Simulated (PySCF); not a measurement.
# C₄H₈FO₂Si (doublet): what the fields show

```json
{"atom": "C", "x (Å)": "-1.5971", "y (Å)": "2.4204", "z (Å)": "-0.3615"}
{"atom": "O", "x (Å)": "-0.7696", "y (Å)": "1.7732", "z (Å)": "0.4627"}
{"atom": "Si", "x (Å)": "-0.0635", "y (Å)": "0.3185", "z (Å)": "0.4909"}
{"atom": "F", "x (Å)": "0.4048", "y (Å)": "0.2364", "z (Å)": "2.0279"}
{"atom": "C", "x (Å)": "1.4510", "y (Å)": "0.1653", "z (Å)": "-0.6121"}
{"atom": "C", "x (Å)": "2.7018", "y (Å)": "0.0859", "z (Å)": "-0.1779"}
{"atom": "O", "x (Å)": "-1.2200", "y (Å)": "-0.7731", "z (Å)": "0.2009"}
{"atom": "C", "x (Å)": "-1.1736", "y (Å)": "-2.1755", "z (Å)": "0.2003"}
{"atom": "H", "x (Å)": "-2.1940", "y (Å)": "1.8683", "z (Å)": "-1.0613"}
{"atom": "H", "x (Å)": "-1.7931", "y (Å)": "3.4458", "z (Å)": "-0.1169"}
{"atom": "H", "x (Å)": "1.2850", "y (Å)": "0.1633", "z (Å)": "-1.6843"}
{"atom": "H", "x (Å)": "3.5427", "y (Å)": "0.0158", "z (Å)": "-0.8503"}
{"atom": "H", "x (Å)": "2.9322", "y (Å)": "0.0886", "z (Å)": "0.8743"}
{"atom": "H", "x (Å)": "-0.4378", "y (Å)": "-2.5386", "z (Å)": "-0.5199"}
{"atom": "H", "x (Å)": "-2.1646", "y (Å)": "-2.5355", "z (Å)": "-0.0758"}
{"atom": "H", "x (Å)": "-0.9119", "y (Å)": "-2.5497", "z (Å)": "1.1914"}
```

Geometry: GFN2-xTB.

Theory: PySCF, UKS B3LYP, pcH-1 on C F H O Si, non-relativistic, mean-field spin-orbit, GIAO.

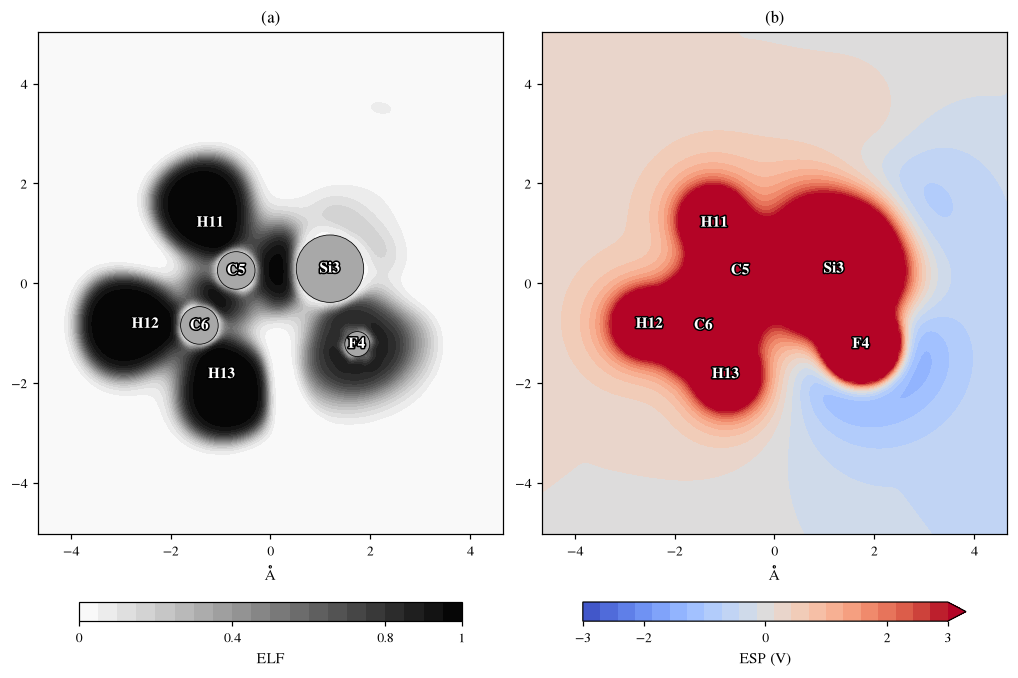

Figure 1. (a) electron localisation function; (b) molecular electrostatic potential on the plane of atoms Si3, C5 and H11. Grey discs cover the atomic cores in the ELF map.

Question: What does the map show?

Answer: The section cuts through Si, F, C and H sites. C–C (1.33 Å): the ELF peaks at about 0.95 between the atoms: a multiple bond. Si–F (1.61 Å): the ELF peaks at about 0.85 in the valence shell of F, 0.6 Å from its nucleus, and is about 0.50 at the midpoint. C–Si (1.88 Å): the ELF peaks at about 1 between the atoms (a covalent bond). C–H (1.08 Å): the ELF climbs to about 1 towards the hydrogen, as it does in any bond to H (a covalent bond by its length). The ELF also peaks beside F4, away from the bonds: non-bonding electrons, paired or unpaired. In this plane, outside the dense part of the molecule, the potential is most negative (−1.4 V) near F4.

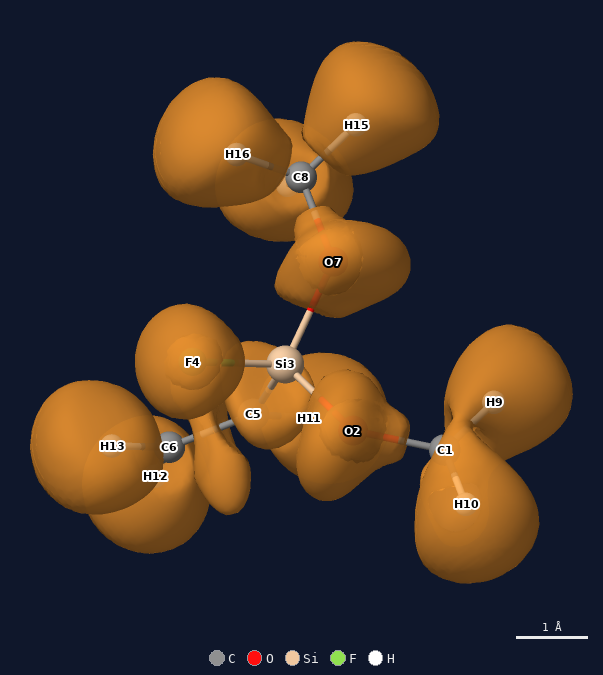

Figure 2. Isosurface of the electron localisation function at 0.75 (orange), seen at an oblique angle. Core shells and regions of very low density are left out.

Question: What do the ELF domains correspond to?

Answer: At this value the surface marks out one region between bonded C–C atoms (shared pairs), one region between bonded C–Si atoms (shared pairs), six regions around hydrogen nuclei, two regions on O in which the atom's valence shell and bonds are merged, one region wrapped around F (its lone pairs, merged into a ring or cap) and one joined region spread over several atoms (C, H), in which their bonds and any lone pairs are merged. Along the contacts the grid gives the following. C–O (1.34 Å): the ELF peaks at about 0.90 between the atoms (a shared but strongly polarised pair).

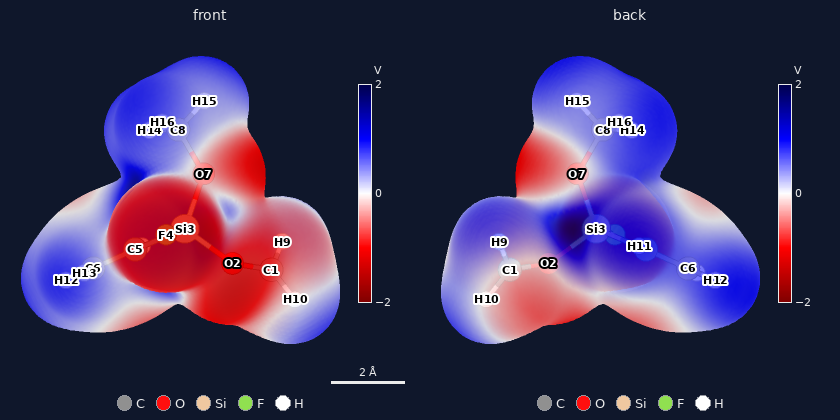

Figure 3. The molecular electrostatic potential painted on the density surface at 0.002 e/bohr³, seen from the front and from behind; red is negative and blue positive.

Question: Describe the electrostatic potential map.

Answer: The most negative region (about −1.3 V) lies over O2 and F4, the most positive (about +1.6 V) over Si3.

Time and hardware: the PySCF run behind this (16 atoms in its input) needed 75 s of wall time on one thread of Arm Neoverse V2, with a peak memory of 0.97 GiB. The host was shared, so the time is rough.
